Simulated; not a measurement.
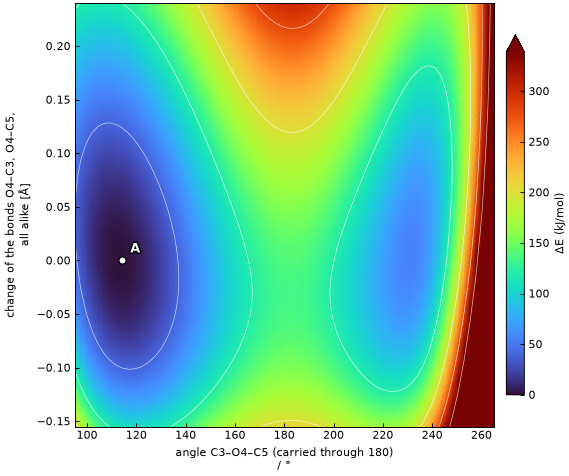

C₃H₉BO, SMILES BCCOC. The first coordinate is: angle C3–O4–C5 (carried through 180); the second: change of the bonds O4–C3, O4–C5, all alike. Nothing is relaxed (all other coordinates rigid). The scan uses a 13 × 13 grid. Points are written as (first, second). Energies are in kJ/mol, from the relaxed molecule at the same level. Method: RKS PBE-D4/def2-SVP.

In the figure: a smooth colour map with a few white contour lines, one colour for all values above the top of the scale, the point A. Between grid points the surface is interpolated.

### What is the easiest way out of the well at A, and how high is the barrier?

The easiest path leads from the well at about (114°, 0.00 Å) to the well at about (231°, 0.01 Å), about 55 kJ/mol higher. Its highest point lies about 135 kJ/mol above the bottom of the first well on the interpolated surface, at about (184°, −0.03 Å). Seen from the upper well the barrier is about 81 kJ/mol. The start is the relaxed structure and all else is held, so a fully relaxed path at this level can only be lower.

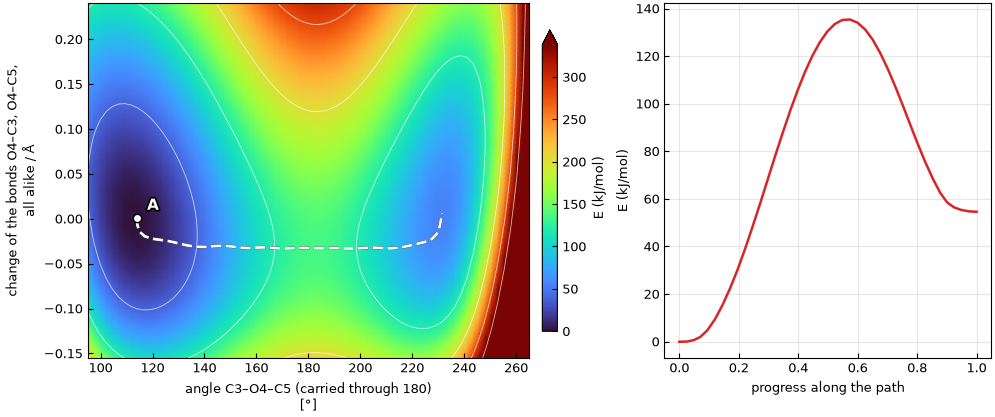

Drawn: a smooth colour map with a few white contour lines, a line along the lowest path, one colour for all values above the top of the scale, the energy along the path at the right. Between grid points the surface is interpolated.

Cost: the run behind this (14 atoms in its input) took 15 min of wall time on one thread of Arm Neoverse V1. The command was `dft run input.yaml --threads 1 --pin off --max-ram 2560MiB --backend cpu --events-out ev --progress --plain --runs-dir out`. The host was shared, so the time is rough. The program was a development build.
